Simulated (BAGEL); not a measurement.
# HF/def2-SVPD (density fitting with qzvpp-jkfit) run of CH3GaO (Ga(CO)H3)

What is the vertical electron affinity of CH3GaO (Ga(CO)H3) at HF/def2-SVPD (density fitting with qzvpp-jkfit)? 

The results are computed with BAGEL 1.2.2.

7 further runs of the same task are left out: 3 that didn't finish, 4 set aside as unsound or not needed.

## 1. The structure to begin with

CH3GaO: 6 atoms, total charge 0, spin state singlet. SMILES: `[H][Ga]([H])([H])<-[C-]#[O+]`. The shape comes from GFN1-xTB, which is rough for such elements, and wasn't checked as a minimum.

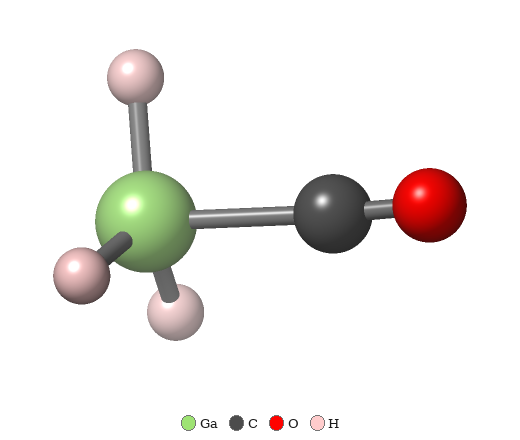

The structure, seen from a chosen angle (gallium green, carbon dark grey, oxygen red, hydrogen pink).

## 2. A single-point energy at HF/def2-SVPD (density fitting with qzvpp-jkfit)

Contents of hf.json:

```json
{ "bagel": [

{
  "title": "molecule",
  "basis": "def2-svpd.json",
  "df_basis": "qzvpp-jkfit",
  "angstrom": true,
  "geometry": [
    { "atom": "Ga", "xyz": [      -0.013780,       0.006820,      -0.811750 ] },
    { "atom": "C", "xyz": [       0.011520,       0.019460,       1.321310 ] },
    { "atom": "O", "xyz": [       0.042620,      -0.030650,       2.440900 ] },
    { "atom": "H", "xyz": [       1.520390,       0.007120,      -0.990510 ] },
    { "atom": "H", "xyz": [      -0.785240,       1.327580,      -1.012910 ] },
    { "atom": "H", "xyz": [      -0.775520,      -1.330330,      -0.947040 ] }
  ]
},

{
  "title": "hf"
},

{
  "title": "print",
  "file": "orbitals.molden",
  "orbitals": true
}

]}
```

The basis set def2-SVPD is read from a file made from the Basis Set Exchange's data (not shown).

The run is started by

```bash
$ BAGEL_NUM_THREADS=1 BAGEL hf.json > hf.out
```

The program printed:

```text
* using 1 threads per process

  ===============================================================
  ===============================================================

  *** Geometry ***

  { "atom" : "Ga", "xyz" : [     -0.026040,      0.012888,     -1.533985 ] },
  { "atom" : "C", "xyz" : [      0.021770,      0.036774,      2.496914 ] },
  { "atom" : "O", "xyz" : [      0.080540,     -0.057920,      4.612632 ] },
  { "atom" : "H", "xyz" : [      2.873121,      0.013455,     -1.871793 ] },
  { "atom" : "H", "xyz" : [     -1.483889,      2.508763,     -1.914122 ] },
  { "atom" : "H", "xyz" : [     -1.465520,     -2.513959,     -1.789646 ] },

  Number of auxiliary basis functions:      472

  Since a DF basis is specified, we compute 2- and 3-index integrals:
    o Being stored without compression. Storage requirement is 0.042 GB

  Number of basis functions:      105
  Number of electrons      :       48

    * METHOD: MOLECULE                             0.40

  *** RHF ***

  === Nuclear Repulsion ===
   148.4291407331

      * DIIS with orbital gradients will be used.

  === RHF iteration (def2-svpd.json) ===
      0      -2037.20497891          0.01603545           0.13
      1      -2037.25216357          0.01516395           0.13
      2      -2037.36242882          0.00123632           0.13
      3      -2037.36364396          0.00048367           0.13
      4      -2037.36376788          0.00008720           0.13
      5      -2037.36377354          0.00002080           0.13
      6      -2037.36377395          0.00000637           0.13
      7      -2037.36377400          0.00000125           0.13
      8      -2037.36377400          0.00000069           0.13
      9      -2037.36377400          0.00000018           0.13
     10      -2037.36377400          0.00000008           0.13
     11      -2037.36377400          0.00000003           0.13
     12      -2037.36377400          0.00000001           0.13
    * SCF iteration converged.

    * Permanent dipole moment:
           (   -0.002355,    -0.021120,    -0.798379) a.u.

    * METHOD: HF                                   2.09

    * METHOD: PRINT                                0.05

  ===============================================================
```

It took 2.7 s on 1 thread of Arm Neoverse N1, shared host; peak memory 0.14 GiB.

## 3. The doublet anion

Contents of input.json:

```json
{ "bagel" : [

{
  "title" : "molecule",
  "basis" : "def2-svpd.json",
  "df_basis" : "qzvpp-jkfit",
  "angstrom" : true,
  "geometry" : [
    { "atom" : "Ga", "xyz" : [      -0.013780,       0.006820,      -0.811750 ] },
    { "atom" : "C", "xyz" : [       0.011520,       0.019460,       1.321310 ] },
    { "atom" : "O", "xyz" : [       0.042620,      -0.030650,       2.440900 ] },
    { "atom" : "H", "xyz" : [       1.520390,       0.007120,      -0.990510 ] },
    { "atom" : "H", "xyz" : [      -0.785240,       1.327580,      -1.012910 ] },
    { "atom" : "H", "xyz" : [      -0.775520,      -1.330330,      -0.947040 ] }
  ]
},

{ "title" : "uhf", "charge" : -1, "nopen" : 1 },

{ "title" : "print", "file" : "orbitals.molden", "orbitals" : true }

]}
```

The basis set def2-SVPD is read from a file made from the Basis Set Exchange's data (not shown).

The run is started by

```bash
$ BAGEL_NUM_THREADS=1 BAGEL input.json > input.out
```

The program printed:

```text
* using 1 threads per process

  ===============================================================
  ===============================================================

  *** Geometry ***

  { "atom" : "Ga", "xyz" : [     -0.026040,      0.012888,     -1.533985 ] },
  { "atom" : "C", "xyz" : [      0.021770,      0.036774,      2.496914 ] },
  { "atom" : "O", "xyz" : [      0.080540,     -0.057920,      4.612632 ] },
  { "atom" : "H", "xyz" : [      2.873121,      0.013455,     -1.871793 ] },
  { "atom" : "H", "xyz" : [     -1.483889,      2.508763,     -1.914122 ] },
  { "atom" : "H", "xyz" : [     -1.465520,     -2.513959,     -1.789646 ] },

  Number of auxiliary basis functions:      472

  Since a DF basis is specified, we compute 2- and 3-index integrals:
    o Being stored without compression. Storage requirement is 0.042 GB

  Number of basis functions:      105
  Number of electrons      :       48

    * METHOD: MOLECULE                             0.40

  *** Open-shell HF ***

  === Nuclear Repulsion ===
   148.4291407331

      * DIIS with orbital gradients will be used.

  === UHF iteration (def2-svpd.json) ===
      0      -2037.14225728          0.03255392           0.26
      1      -2037.24591846          0.02546654           0.27
      2      -2037.28663723          0.01827575           0.27
      3      -2037.33533339          0.00117247           0.26
      4      -2037.33573274          0.00038678           0.26
      5      -2037.33582261          0.00012974           0.27
      6      -2037.33584581          0.00005510           0.27
      7      -2037.33585277          0.00001550           0.27
      8      -2037.33585369          0.00000730           0.26
      9      -2037.33585394          0.00000424           0.27
     10      -2037.33585410          0.00000235           0.27
     11      -2037.33585418          0.00000167           0.27
     12      -2037.33585422          0.00000140           0.27
     13      -2037.33585424          0.00000115           0.27
     14      -2037.33585425          0.00000108           0.26
     15      -2037.33585425          0.00000106           0.27
     16      -2037.33585425          0.00000105           0.27
     17      -2037.33585426          0.00000105           0.27
     18      -2037.33585427          0.00000104           0.27
     19      -2037.33585428          0.00000103           0.27
     20      -2037.33585430          0.00000102           0.27
     21      -2037.33585435          0.00000100           0.27
     22      -2037.33585443          0.00000096           0.27
     23      -2037.33585454          0.00000089           0.27
     24      -2037.33585471          0.00000082           0.27
     25      -2037.33585480          0.00000074           0.27
     26      -2037.33585487          0.00000059           0.27
     27      -2037.33585500          0.00000134           0.27
     28      -2037.33585500          0.00000177           0.27
     29      -2037.33585503          0.00000043           0.27
     30      -2037.33585505          0.00000042           0.27
     31      -2037.33585506          0.00000033           0.27
     32      -2037.33585507          0.00000018           0.27
     33      -2037.33585506          0.00000016           0.27
     34      -2037.33585507          0.00000008           0.27
     35      -2037.33585506          0.00000006           0.27
     36      -2037.33585506          0.00000005           0.27
     37      -2037.33585506          0.00000004           0.27
     38      -2037.33585507          0.00000003           0.27
     39      -2037.33585507          0.00000002           0.27
     40      -2037.33585507          0.00000000           0.27
    * SCF iteration converged.

    * S^2 (UHF) is 0.7624

    * Permanent dipole moment:
           (    0.005126,     0.009943,     0.929105) a.u.

    * METHOD: UHF                                 11.35

    * METHOD: PRINT                                0.05

  ===============================================================
```

Run time: 12 s. Hardware: 1 thread of Arm Neoverse N1, shared host; peak memory 0.14 GiB.

## 4. Outcome

At HF/def2-SVPD (density fitting with qzvpp-jkfit):

| quantity | value |
| --- | --- |
| singlet CH3GaO: total energy | -2037.36377 Eh |
| singlet CH3GaO: dipole moment | 2.03 D |
| singlet CH3GaO: HOMO energy | -11.40 eV |
| singlet CH3GaO: LUMO energy | 1.55 eV |
| singlet CH3GaO: HOMO–LUMO gap | 12.95 eV |
| doublet anion: total energy | -2037.33586 Eh |
| doublet anion: ⟨S²⟩ | 0.762 |
| vertical electron affinity (to the doublet anion) | -0.760 eV |

The anion lies 0.76 eV (17.5 kcal/mol) above the neutral: the electron isn't bound at this level, and such a value depends on the basis. Hartree–Fock misses the correlation that binds many anions.
